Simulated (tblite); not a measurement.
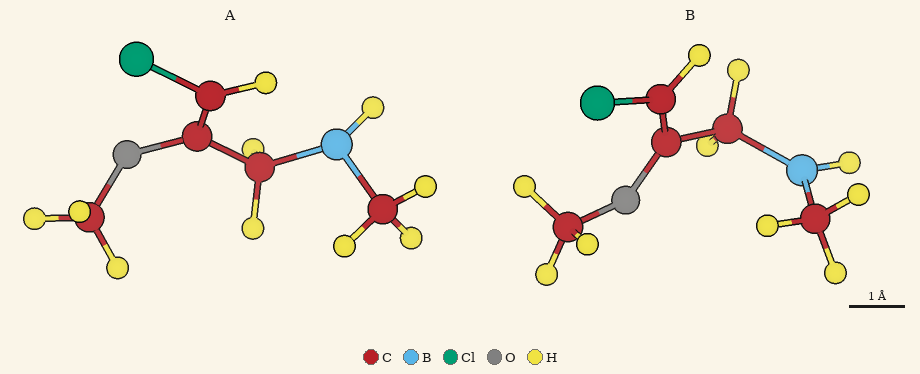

Two geometries of C5H10BClO, drawn at one scale. One is the start of a relaxation, the other its converged end. A ball-and-stick model, seen at a tilt.

Theory: GFN2-xTB geometry optimisation, gas phase in tblite 0.8.0. 

Question: Which of the two is the end point?

Answer: Structure B is the relaxed one. The atom that moves furthest after the best rigid fit is an H atom (1.98 Å). Largest moves by element: H 1.98 Å, O 1.09 Å, Cl 0.87 Å, C 0.76 Å, B 0.74 Å. Some distances before and after: C–H 1.141 → 1.090 Å, C–C 1.285 → 1.332 Å, C–O 1.397 → 1.354 Å, B–C 1.608 → 1.566 Å. Among the angles between lasting bonds that change: C–C–Cl 119.6° → 129.1°, C–B–C 115.5° → 123.1°, C–B–H 113.2° → 119.6°. Groups turn about C–C by about 90°, C–O by about 85°. Over 236 geometry steps the energy falls by 21.8 kcal/mol. The run took 1.9 s on 1 thread of Arm Neoverse V1, on a shared host.
